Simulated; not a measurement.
# Mo5B2P (I4/mcm): from the first guess to the electronic structure, part 3 of 4

Aim: bring Mo5B2P (I4/mcm) to zero pressure, then compute its bands, density of states and charges.

DFT r²SCAN, scalar-relativistic, plane waves, PAW (the target; the first runs use scalar-relativistic PBE). The steps go on from the part before.

**4. Stepping to 12.247 Å³/atom, shape and atoms relaxed**

The input, input.yaml:

```yaml
crystal:
  lattice:
    - [-2.9735290925, 2.9735290925, 5.5406614011]
    - [2.9735290925, -2.9735290925, 5.5406614011]
    - [2.9735290925, 2.9735290925, -5.5406614011]
  atoms:
    - { symbol: P, position: [0.25, 0.25, 0.0] }
    - { symbol: P, position: [0.75, 0.75, 0.0] }
    - { symbol: B, position: [0.8819203965, 0.3819203965, 0.263840793] }
    - { symbol: B, position: [0.3819203965, 0.1180796035, 0.5] }
    - { symbol: B, position: [0.1180796035, 0.6180796035, 0.736159207] }
    - { symbol: B, position: [0.6180796035, 0.8819203965, 0.5] }
    - { symbol: Mo, position: [0.8065853972, 0.3065853972, 0.8338511823] }
    - { symbol: Mo, position: [0.3065853972, 0.472734215, 0.5] }
    - { symbol: Mo, position: [0.472734215, 0.972734215, 0.1661488177] }
    - { symbol: Mo, position: [0.972734215, 0.8065853972, 0.5] }
    - { symbol: Mo, position: [0.6934146028, 0.527265785, 0.5] }
    - { symbol: Mo, position: [0.1934146028, 0.6934146028, 0.1661488177] }
    - { symbol: Mo, position: [0.027265785, 0.1934146028, 0.5] }
    - { symbol: Mo, position: [0.527265785, 0.027265785, 0.8338511823] }
    - { symbol: Mo, position: [0.0, 0.0, 0.0] }
    - { symbol: Mo, position: [0.5, 0.5, 0.0] }
basis:
  ecutwfc: 500
  ecutrho_ratio: 4
kpoints:
  mp_grid: { grid: [8, 8, 8] }
hamiltonian:
  xc: r2scan
scf:
  occupations: { method: gaussian, width: 0.05 }
output:
  forces: true
  stress: true
  eigenvalues: true
relax:
  f_tol: 0.01
  max_steps: 40
  cell: { stress_tol: 0.1, fix: [volume] }
```

Command:

```
$ dft run input.yaml --threads 4 --pin off --max-ram 10240MiB --backend cpu --events-out ev --progress --plain --runs-dir out
```

Log:

```text
Warning: RAYON_NUM_THREADS=4 ignored (pool sized by the plan → 4); use --threads N
Engine: dft, x86_64-unknown-linux-gnu
Pseudopotentials: kind: paw
Pseudopotential: P, paw, valence charge 5, recommended cutoff 500 eV (meta_gga), P.paw
Pseudopotential: B, paw, valence charge 3, recommended cutoff 500 eV (meta_gga), B.paw
Pseudopotential: Mo, paw, valence charge 14, recommended cutoff 500 eV (meta_gga), Mo.paw
Functional definition: r2SCAN
  parameter k0 = 0.174
  parameter k1 = 0.065
  parameter a1 = 4.9479
  exchange = r2scan_x(k0 = k0, k1 = k1, a1 = a1)
  correlation = r2scan_c
Crystal: 16 atoms, lattice volume = 195.959 Å³
Basis set: ecut = 500 eV, 4981 PW (Γ), exchange–correlation on 216×216×216 points (64 copies of the dense FFT grid, shifted against one another)
Bands: 98, of which v1, the nominal top of the filled ones, is band 81 counted from 1 (80 counted from 0)
Symmetry: 16 space group operations
Space group: I4/mcm (ITA 140), of the structure as read, at distance tolerance 5.8e-5 Å
k-points: 59 of 512
Non-local potential: P, projectors of the file, l = 0: 2, l = 1: 2, l = 2: 2
Non-local potential: B, projectors of the file, l = 0: 2, l = 1: 2, l = 2: 1
Non-local potential: Mo, projectors of the file, l = 0: 3, l = 1: 2, l = 2: 2, l = 3: 1
PAW form: soft (Blöchl's): semilocal exchange-correlation on the pseudo side does not see the compensation charge
PAW frozen core: P, regenerated for the run's functional (the file was generated under x = pbe(κ = 0.804, μ = 0.2195149727645171), c = pbe(β = 0.06672455060314922))
PAW frozen core: B, regenerated for the run's functional (the file was generated under x = pbe(κ = 0.804, μ = 0.2195149727645171), c = pbe(β = 0.06672455060314922))
PAW frozen core: Mo, regenerated for the run's functional (the file was generated under x = pbe(κ = 0.804, μ = 0.2195149727645171), c = pbe(β = 0.06672455060314922))
PAW one-centre angular grid: P, 302 points (default); XC on 160 Gauss nodes
PAW one-centre angular grid: B, 302 points (default); XC on 160 Gauss nodes
PAW one-centre angular grid: Mo, 590 points (default); XC on 160 Gauss nodes
Initial density: superposition of atomic densities (neutral atoms: chi_scale 0, normalization atom), corrected by the library's trained network
Initial wavefunctions: pseudopotential atomic-orbital guess
Functional: x = r2scan, c = r2scan; τ floored in thin density (d = 2e-4 eV/Å³)
SCF iter   1: F=—  HF=-51827.443182 eV  |F-HF|=—  |Δ(HF+E_count)|=         —  Δρ=9.17e-3  dr2=8.22e-2  dr2_τ=6.07e-1  ethr=1.77e-3  ⟨swp⟩=6.0  Hψ=20550  notcnv=0  defer=18
preconditioner: auto → Kerker (q_TF=auto, 2.643 Å⁻¹)  [metal: Δε(μ)=0.016 eV  Ē_g=6.267 eV  σ=0.050 eV  W_gap=0.17  n_scr=60 (ndim 8)  ℏωp=24.0 eV  f_vac=0.000  D(μ)=8.76/eV (n_scr^D=68)]
SCF iter   2: F=—  HF=-51827.568956 eV  |F-HF|=—  |Δ(HF+E_count)|=   1.26e-1  Δρ=5.63e-3  dr2=3.18e-2  dr2_τ=1.08e-3  ethr=5.07e-5  ⟨swp⟩=2.0  Hψ=9661  notcnv=0  defer=508
SCF iter   3: F=—  HF=-51827.568016 eV  |F-HF|=—  |Δ(HF+E_count)|=   9.41e-4  Δρ=1.16e-3  dr2=4.79e-3  dr2_τ=1.14e-3  ethr=1.96e-5  ⟨swp⟩=2.1  Hψ=9888  notcnv=0  defer=508
SCF iter   4: F=—  HF=-51827.567744 eV  |F-HF|=—  |Δ(HF+E_count)|=   2.72e-4  Δρ=4.70e-4  dr2=7.23e-4  dr2_τ=1.51e-4  ethr=2.96e-6  ⟨swp⟩=2.0  Hψ=7292  notcnv=0  defer=508
SCF iter   5: F=—  HF=-51827.567727 eV  |F-HF|=—  |Δ(HF+E_count)|=   1.66e-5  Δρ=1.86e-4  dr2=6.90e-5  dr2_τ=6.30e-6  ethr=4.46e-7  ⟨swp⟩=2.0  Hψ=6923  notcnv=0  defer=508
SCF iter   6: F=—  HF=-51827.567466 eV  |F-HF|=—  |Δ(HF+E_count)|=   2.61e-4  Δρ=4.44e-5  dr2=5.60e-6  dr2_τ=3.50e-7  ethr=4.26e-8  ⟨swp⟩=2.0  Hψ=7748  notcnv=0  defer=508
SCF iter   7: F=—  HF=-51827.567466 eV  |F-HF|=—  |Δ(HF+E_count)|=   2.73e-7  Δρ=7.60e-6  dr2=2.43e-7  dr2_τ=2.00e-8  ethr=3.46e-9  ⟨swp⟩=2.1  Hψ=7482  notcnv=0  defer=508
SCF iter   8: F=-51827.567466 eV  HF=-51827.567466 eV  |F-HF|=5.28e-9  |Δ(HF+E_count)|=   1.39e-8  Δρ=1.60e-6  dr2=9.23e-9  dr2_τ=8.55e-10  ethr=6.17e-11  ⟨swp⟩=9.2  Hψ=21732  notcnv=0
SCF 1 converged in 8 iterations: F = -51827.567466 eV  dr2 = 9.23e-9
relax step   1: F+E_penalty+E_count = -51827.56746631 eV  Δ(F+E_penalty+E_count) = +0.000e0 eV  max|allowed force component| = 9.930e-2 eV/Å  Δτ_max = 0.0000 Å  P = +2.889 GPa  Ω = 195.959 Å³  fix = [volume]  reactions: volume +2.889 GPa  (8 SCF iters, dr2 threshold 1.00e-7 eV, accepted)
[... 13 lines left out ...]
relax step   2: F+E_penalty+E_count = -51827.56868736 eV  Δ(F+E_penalty+E_count) = -1.221e-3 eV  max|allowed force component| = 6.764e-2 eV/Å  Δτ_max = 0.0082 Å  P = +2.605 GPa  Ω = 195.959 Å³  energy of the carried Pulay correction = -1.393e-17 eV  fix = [volume]  reactions: volume +2.605 GPa  (7 SCF iters, dr2 threshold 6.16e-7 eV, accepted)
[... 9 lines left out ...]
relax step   3: F+E_penalty+E_count = -51827.56958245 eV  Δ(F+E_penalty+E_count) = -8.951e-4 eV  max|allowed force component| = 1.515e-3 eV/Å  Δτ_max = 0.0031 Å  P = +2.711 GPa  Ω = 195.959 Å³  energy of the carried Pulay correction = -6.967e-17 eV  fix = [volume]  reactions: volume +2.711 GPa  (6 SCF iters, dr2 threshold 2.86e-7 eV, accepted)
[... 9 lines left out ...]
relax step   4: F+E_penalty+E_count = -51827.56957285 eV  Δ(F+E_penalty+E_count) = +9.601e-6 eV  max|allowed force component| = 1.554e-3 eV/Å  Δτ_max = 0.0000 Å  P = +2.711 GPa  Ω = 195.959 Å³  fix = [volume]  reactions: volume +2.711 GPa  stress off target by 1.53e-2 GPa on what of the cell is left free  SCF on the basis re-selected at this cell (its energy is not comparable with the rows above)  (5 SCF iters)
basis re-selected at this cell: Δ(F+E_penalty+E_count) = +9.601e-6 eV, ΔP = +0.000 GPa vs the last step (what re-selecting the basis moved, of the pressure what is left beyond the Pulay correction that the steps carried, after the strain that the cell walked since its last selection, with what the two solves' SCF thresholds leave and, on support functions, any second-order correction that the steps lacked; it is no measure of the basis error at this ecutwfc). This SCF's stress stands 1.53e-2 GPa from its target on what of the cell is left free (relax.cell.stress_tol is 1.00e-1 GPa) and its largest allowed force component is 1.55e-3 eV/Å (relax.f_tol is 1.00e-2 eV/Å): within both
SCF converged after 5 iterations
Free energy (F): -51827.569573 eV
Harris-Foulkes:  -51827.569573 eV  (|F-HF|=7.06e-10)
Internal energy: -51827.558346 eV  (E = F + TS)
E sigma→0 (E₀):  -51827.563960 eV
Entropy (-TS):   -0.011227 eV (-0.702 meV/atom)
Fermi energy:    20.543137 eV
--- Per-component energies (eV) ---
  E_band       = -532.821630
  E_kinetic    = 4767.598070
  E_local      = -8434.472488  (includes V_loc(G=0)·N_el)
  E_nonlocal   = 1530.968246
  E_hartree    = 2886.043345
  E_xc         = -2042.151794
  E_vxc        = -2880.285995  (∫ρ·V_xc dr)
  E_paw        = -33644.979166  (= ΣΔE_a)
  E_vpaw       = -1473.277972  (= ΣTr[D̂ρ^β])
  E_aug_tail   = 0.000034  (compensation charges beyond the density's cutoff)
  E_vtau       = 184.561846  (kinetic-family band-sum trace: ∫τ·v_τ [+ j·A + Jᵃ·Aᵃ] dr)
  E_ewald      = -16888.097104
  E_core_change = -2.467489  (= ΣΔE_core)
  E_smearing   = -0.011227  (= −TS)
  E_closure    = 0.000000  (closes the sum)
  Σ components = -51827.569573   (vs F -51827.569573, Δ=0.00e0)
--- Forces (eV/Å), atoms counted from 1 ---
  atom   1  P      0.00000000     0.00000000     0.00000000
  atom   2  P      0.00000000    -0.00000000     0.00000000
  atom   3  B      0.00008697     0.00008697     0.00000000
  atom   4  B     -0.00008697     0.00008697    -0.00000000
  atom   5  B     -0.00008697    -0.00008697    -0.00000000
  atom   6  B      0.00008697    -0.00008697     0.00000000
  atom   7  Mo    -0.00150281    -0.00150281    -0.00155398
  atom   8  Mo     0.00150281    -0.00150281    -0.00155398
  atom   9  Mo     0.00150281     0.00150281    -0.00155398
  atom  10  Mo    -0.00150281     0.00150281    -0.00155398
  atom  11  Mo    -0.00150281     0.00150281     0.00155398
  atom  12  Mo     0.00150281     0.00150281     0.00155398
  atom  13  Mo     0.00150281    -0.00150281     0.00155398
  atom  14  Mo    -0.00150281    -0.00150281     0.00155398
  atom  15  Mo     0.00000000    -0.00000000    -0.00000000
  atom  16  Mo     0.00000000     0.00000000    -0.00000000
  max |Σ_I F_I| component: 2.17e-18 eV/Å
--- Stress (GPa, compression-positive) ---
        2.718371      -0.000000       0.000000
       -0.000000       2.718371      -0.000000
        0.000000      -0.000000       2.695373
  P = ⅓ Tr σ = 2.7107 GPa (27.107 kbar)
--- Band table (eV; the first three rows and the last of 59) ---
  k-point 0: bands = ["-42.9285", "-42.7629", "-42.7379", "-42.7271", "-42.7139", "-42.7139", "-42.7003", "-42.6828", "-42.6828", "-42.6450", "-16.8522", "-16.7612", "-16.7612", "-16.5898", "-16.5687", "-16.5641", "-16.5641", "-16.4686", "-16.4488", "-16.3108", "-16.3108", "-16.2373", "-16.2282", "-16.1770", "-16.1196", "-16.1196", "-16.0429", "-16.0268", "-15.9901", "-15.9592", "-15.8441", "-15.8441", "-15.8302", "-15.8302", "-15.7410", "-15.7410", "-15.7225", "-15.7158", "-15.6676", "-15.6676", "6.7745", "7.9667", "9.6769", "9.8488", "12.6635", "12.6635", "13.1023", "13.5810", "13.5810", "14.1450", "14.2959", "14.6678", "14.9681", "14.9681", "15.0872", "15.6004", "15.8544", "16.0146", "16.1032", "16.1032", "16.3276", "16.3276", "16.8076", "16.8076", "16.8373", "16.9013", "17.2378", "17.2520", "17.2520", "17.2616", "17.3516", "18.3918", "18.3918", "18.4463", "18.4557", "18.5528", "18.6930", "20.0976", "20.0976", "20.8473", "20.8473", "20.9923", "21.1182", "21.1239", "21.2785", "21.3017", "21.3017", "21.3515", "21.3515", "21.6535", "21.8731", "22.0569", "22.4234", "22.4932", "22.5545", "22.6983", "22.6983", "22.9993"]
[... 3 lines left out ...]
--- Relaxed structure (3 steps of the walk, 3 accepted, 1 SCFs on fresh bases) ---
  F+E_penalty+E_count = -51827.56957285 eV   max|allowed force component| = 1.554e-3 eV/Å   (the final SCF, on the basis selected at the relaxed cell)
  cell:  # Å, volume = 195.9593 Å³
    - [-2.9753031615338816, 2.9753031615338816, 5.534055966435057]
    - [2.9753031615338816, -2.9753031615338816, 5.534055966435057]
    - [2.9753031615338816, 2.9753031615338816, -5.534055966435057]
  atoms:
    - { symbol: P, position: [0.25, 0.25, -1.139431188873505e-21] }
    - { symbol: P, position: [0.7500000000000001, 0.7500000000000001, -1.1394311888735344e-21] }
    - { symbol: B, position: [0.8819398049050786, 0.3819398049050786, 0.2638796098101575] }
    - { symbol: B, position: [0.3819398049050788, 0.11806019509492126, 0.5] }
    - { symbol: B, position: [0.1180601950949213, 0.6180601950949213, 0.7361203901898425] }
    - { symbol: B, position: [0.6180601950949214, 0.8819398049050788, 0.5] }
    - { symbol: Mo, position: [0.8068180590037994, 0.30681805900379955, 0.83343257388758] }
    - { symbol: Mo, position: [0.3068180590037995, 0.4733854851162196, 0.5] }
    - { symbol: Mo, position: [0.4733854851162196, 0.9733854851162196, 0.16656742611242012] }
    - { symbol: Mo, position: [0.9733854851162198, 0.8068180590037997, 0.5] }
    - { symbol: Mo, position: [0.6931819409962005, 0.5266145148837804, 0.5] }
    - { symbol: Mo, position: [0.19318194099620034, 0.6931819409962003, 0.1665674261124201] }
    - { symbol: Mo, position: [0.026614514883780416, 0.1931819409962005, 0.5] }
    - { symbol: Mo, position: [0.5266145148837805, 0.02661451488378047, 0.8334325738875801] }
    - { symbol: Mo, position: [-1.5766063821511823e-20, -4.94146752721364e-21, -1.139431188873514e-21] }
    - { symbol: Mo, position: [0.5, 0.5, -1.1394311888735411e-21] }
```

Run time: 1.7 min. Hardware: 4 threads of Intel Xeon Platinum 8488C (Sapphire Rapids), shared host; peak memory 2.2 GiB.

How the relaxation went:

```csv
step,energy from step 1 (meV/atom),largest force component (eV/Å),pressure (GPa),volume (Å³/atom)
1,0.0,0.099,2.89,12.247
2,-0.1,0.068,2.61,12.247
3,-0.1,0.002,2.71,12.247
4,-0.1,0.002,2.71,12.247
```

Step 1 is the start. Step 4 repeats the geometry before it on a plane-wave basis chosen anew for the final cell, which leaves the energy as it was.

In short: volume 12.247 Å³/atom, pressure 2.71 GPa, metallic.

**5. Stepping to 12.360 Å³/atom, shape and atoms relaxed**

The input, input.yaml:

```yaml
crystal:
  lattice:
    - [-2.9844283365, 2.9844283365, 5.5510287676]
    - [2.9844283365, -2.9844283365, 5.5510287676]
    - [2.9844283365, 2.9844283365, -5.5510287676]
  atoms:
    - { symbol: P, position: [0.25, 0.25, 0.0] }
    - { symbol: P, position: [0.75, 0.75, 0.0] }
    - { symbol: B, position: [0.8819398049, 0.3819398049, 0.2638796098] }
    - { symbol: B, position: [0.3819398049, 0.1180601951, 0.5] }
    - { symbol: B, position: [0.1180601951, 0.6180601951, 0.7361203902] }
    - { symbol: B, position: [0.6180601951, 0.8819398049, 0.5] }
    - { symbol: Mo, position: [0.806818059, 0.306818059, 0.8334325739] }
    - { symbol: Mo, position: [0.306818059, 0.4733854851, 0.5] }
    - { symbol: Mo, position: [0.4733854851, 0.9733854851, 0.1665674261] }
    - { symbol: Mo, position: [0.9733854851, 0.806818059, 0.5] }
    - { symbol: Mo, position: [0.693181941, 0.5266145149, 0.5] }
    - { symbol: Mo, position: [0.193181941, 0.693181941, 0.1665674261] }
    - { symbol: Mo, position: [0.0266145149, 0.193181941, 0.5] }
    - { symbol: Mo, position: [0.5266145149, 0.0266145149, 0.8334325739] }
    - { symbol: Mo, position: [0.0, 0.0, 0.0] }
    - { symbol: Mo, position: [0.5, 0.5, 0.0] }
basis:
  ecutwfc: 500
  ecutrho_ratio: 4
kpoints:
  mp_grid: { grid: [8, 8, 8] }
hamiltonian:
  xc: r2scan
scf:
  occupations: { method: gaussian, width: 0.05 }
output:
  forces: true
  stress: true
  eigenvalues: true
relax:
  f_tol: 0.01
  max_steps: 40
  cell: { stress_tol: 0.1, fix: [volume] }
```

Command:

```
$ dft run input.yaml --threads 4 --pin off --max-ram 10240MiB --backend cpu --events-out ev --progress --plain --runs-dir out
```

Log, shortened:

```text
Warning: RAYON_NUM_THREADS=4 ignored (pool sized by the plan → 4); use --threads N
[...]
Pseudopotentials: kind: paw
Pseudopotential: P, paw, valence charge 5, recommended cutoff 500 eV (meta_gga), P.paw
Pseudopotential: B, paw, valence charge 3, recommended cutoff 500 eV (meta_gga), B.paw
Pseudopotential: Mo, paw, valence charge 14, recommended cutoff 500 eV (meta_gga), Mo.paw
Functional definition: r2SCAN
[...]
Crystal: 16 atoms, lattice volume = 197.768 Å³
[...]
    - { symbol: Mo, position: [0.6933075589089412, 0.5269135039356185, 0.5] }
    - { symbol: Mo, position: [0.1933075589089413, 0.6933075589089412, 0.1663940549733227] }
    - { symbol: Mo, position: [0.026913503935618616, 0.19330755890894133, 0.5] }
    - { symbol: Mo, position: [0.5269135039356185, 0.02691350393561856, 0.8336059450266773] }
    - { symbol: Mo, position: [-1.4648665380916337e-20, -1.436484789503641e-20, 2.8381748587993714e-22] }
    - { symbol: Mo, position: [0.5, 0.5, 2.8381748587992646e-22] }
```

Wall time 1.7 min (4 threads of Intel Xeon Platinum 8488C (Sapphire Rapids), shared host); peak memory 2.2 GiB.

How the relaxation went:

| step | energy from step 1 (meV/atom) | largest force component (eV/Å) | pressure (GPa) | volume (Å³/atom) |
| --- | --- | --- | --- | --- |
| 1 | 0.0 | 0.047 | -0.08 | 12.360 |
| 2 | 0.0 | 0.031 | 0.05 | 12.360 |
| 3 | 0.0 | 0.004 | 0.00 | 12.360 |
| 4 | 0.0 | 0.004 | 0.00 | 12.360 |

Step 1 is the start. Step 4 repeats the geometry before it on a plane-wave basis chosen anew for the final cell, which leaves the energy as it was. The run keeps the 16 symmetry operations that it found, so it can't reach a distortion that breaks them.

In short: volume 12.360 Å³/atom, pressure 0.00 GPa, no gap.

**6. The way to zero pressure**

```
step   level   mesh       relaxed  volume (Å³/atom)  pressure (GPa)
   2     PBE  6×6×6           all            12.487            0.00
   3  r²SCAN  8×8×8  shape, atoms            12.487           -2.88
   4  r²SCAN  8×8×8  shape, atoms            12.247            2.71
   5  r²SCAN  8×8×8  shape, atoms            12.360            0.00
```

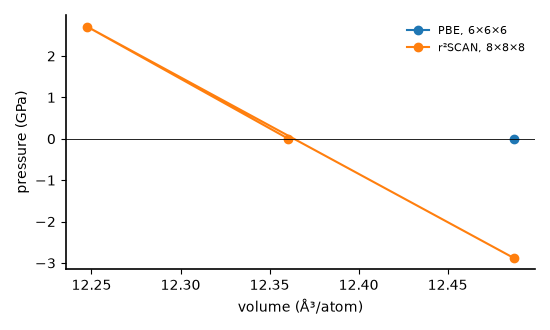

Pressure against volume, run by run.

(Part 3 of 4 ends here.)
